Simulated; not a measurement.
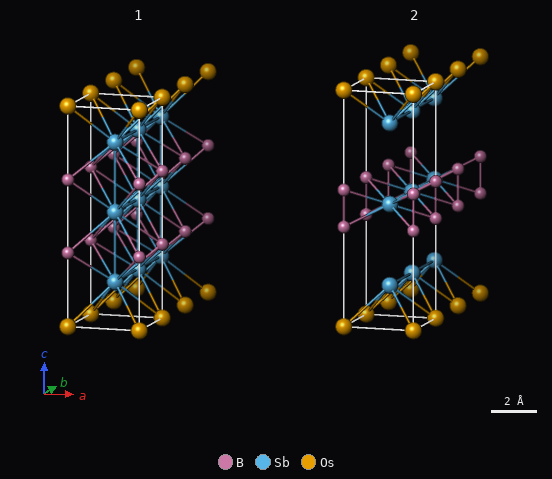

Two geometries of crystalline B2Sb3Os (a generated structure, set up in P4/mmm) (coarse preliminary run), drawn at one scale. One is the start of a relaxation, the other its converged end. The picture is a ball-and-stick view of the cell of the calculation, repeated 1 × 3 × 1 with one cell outlined, seen slightly off an axis.

These are results of an electronic-structure code, DFT PBE, scalar-relativistic, plane waves, PAW, not measurements. Settings: plane-wave cutoff 420 eV; k-point mesh 6 × 6 × 2; occupations gaussian; smearing width 0.1 eV; no spin polarisation; cell and atoms relaxed; force threshold 0.04 eV/Å; at most 70 steps.

> Which of the two is the end point?

Structure 2 is the relaxed one. The largest moves relative to the cell, 0.94 Å, are those of B atoms. By element the largest moves are B 0.94 Å, Sb 0.29 Å. Os stays in place. Cell: a = b 3.359 → 3.270 Å (−2.7 %), c 10.043 → 10.764 Å (+7.2 %). Volume +1.6 %. Near-neighbour distances that change, for instance: B–B 3.329 → 1.681 Å, B–Sb 2.815 → 3.670 Å, Sb–Sb 3.176 → 3.691 Å, B–Sb 2.900 → 2.460 Å. New near contacts form: B–B (3.33 → 1.68 Å). The space group stays P4/mmm (No. 123). Over 13 accepted moves (16 points after the start) the energy falls by 1.836 eV per cell of the calculation. The largest force component goes from 1.2 to 0.016 eV/Å. The pressure goes from −10.11 to 0.07 GPa. The line search rejected the trial steps at points 10, 11 of the run, counted from 0. The SCF was repeated once at an unchanged geometry on a basis and grid sized afresh for the cell, which shifted the energy by 2.8 meV per cell of the calculation at most. Cost: 78 s on 1 thread of Arm Neoverse V2, with other jobs on the host, peak memory 0.41 GiB.
